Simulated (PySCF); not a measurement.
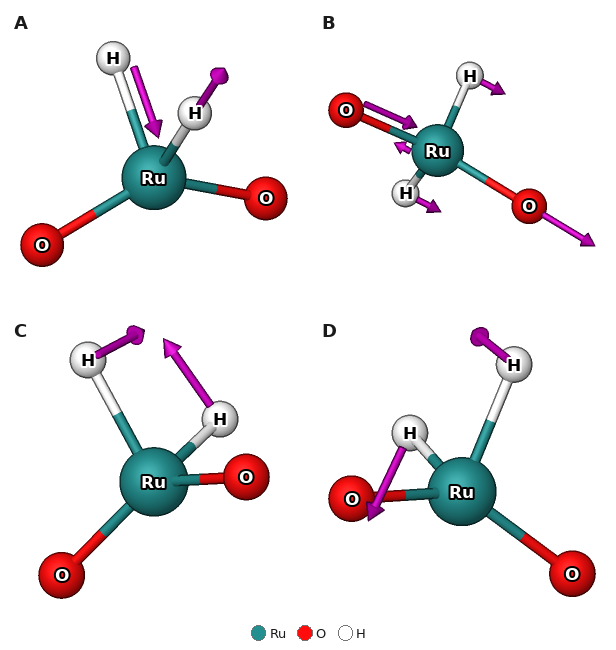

4 normal modes of one molecule or complex, as arrows. Charge 0, singlet. Harmonic vibrations computed with RKS-based PBE0, Ru def2-TZVP with ECP28, O def2-TZVP, H def2-TZVP; scalar-relativistic core potentials; density fitting (PySCF 2.14.0) at a stationary point of the same level. Other spin states may lie lower.

Match the panels to the wavenumbers 271 cm⁻¹, 759 cm⁻¹, 1045 cm⁻¹, 2196 cm⁻¹.

A: 2196 cm⁻¹, out-of-phase stretching of 2 Ru–H bonds
B: 1045 cm⁻¹, out-of-phase stretching of 2 Ru–O bonds
C: 759 cm⁻¹, H–Ru–H bending
D: 271 cm⁻¹

Run time: the PySCF run behind this (5 atoms in its input) took 53 s on 4 threads of Arm Neoverse N1. The host was shared, so the time is rough.
